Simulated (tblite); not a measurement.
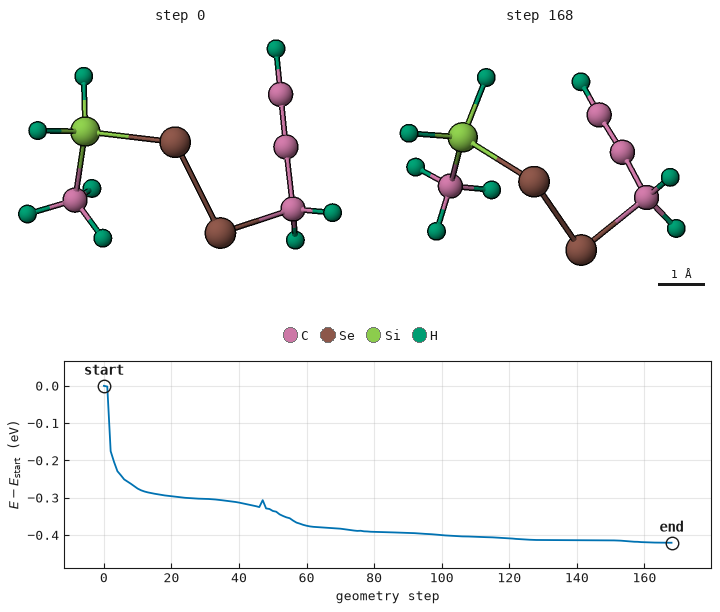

First and last geometry of a relaxation of C$_{4}$H$_{8}$Se$_{2}$Si, with the history of the run. The picture is a ball-and-stick view, seen face on.

The calculation used GFN2-xTB geometry optimisation, gas phase in tblite 0.8.0. 

> Read the history and describe the run.

It converged. After 168 geometry steps the energy has fallen by 0.420 eV. An H atom moves most after the best rigid fit: 1.65 Å. By element the largest moves are H 1.65 Å, C 1.15 Å, Se 1.04 Å, Si 0.48 Å. Near-neighbour distances that change, for instance: Se–Se 2.391 → 2.302 Å, C–Se 1.954 → 2.011 Å, Se–Si 2.288 → 2.332 Å, C–H 1.125 → 1.087 Å. Among the angles between lasting bonds that change: C–Se–Se 106.5° → 100.0°, Se–Si–H 111.8° → 106.1°, H–C–H 113.6° → 108.2°. Among other motions, groups turn about C–Se by about 45°, C–Si by about 35°, Se–Se by about 25°.

```tsv
step	E − E(0), eV
0	0.0000
1	-0.0019
2	-0.1752
3	-0.2039
4	-0.2288
5	-0.2394
6	-0.2508
7	-0.2565
8	-0.2626
9	-0.2691
10	-0.2754
18	-0.2937
27	-0.3020
35	-0.3067
43	-0.3188
52	-0.3444
60	-0.3750
68	-0.3815
77	-0.3899
85	-0.3927
93	-0.3955
101	-0.4009
110	-0.4047
118	-0.4077
126	-0.4125
135	-0.4135
143	-0.4137
151	-0.4143
160	-0.4192
168	-0.4205
```

Time and hardware: the GFN2-xTB geometry optimisation behind this (15 atoms in its input) took 2.5 s on one thread of Intel Xeon, with a peak memory of 0.18 GiB. The host was shared with other jobs, which can slow a run.
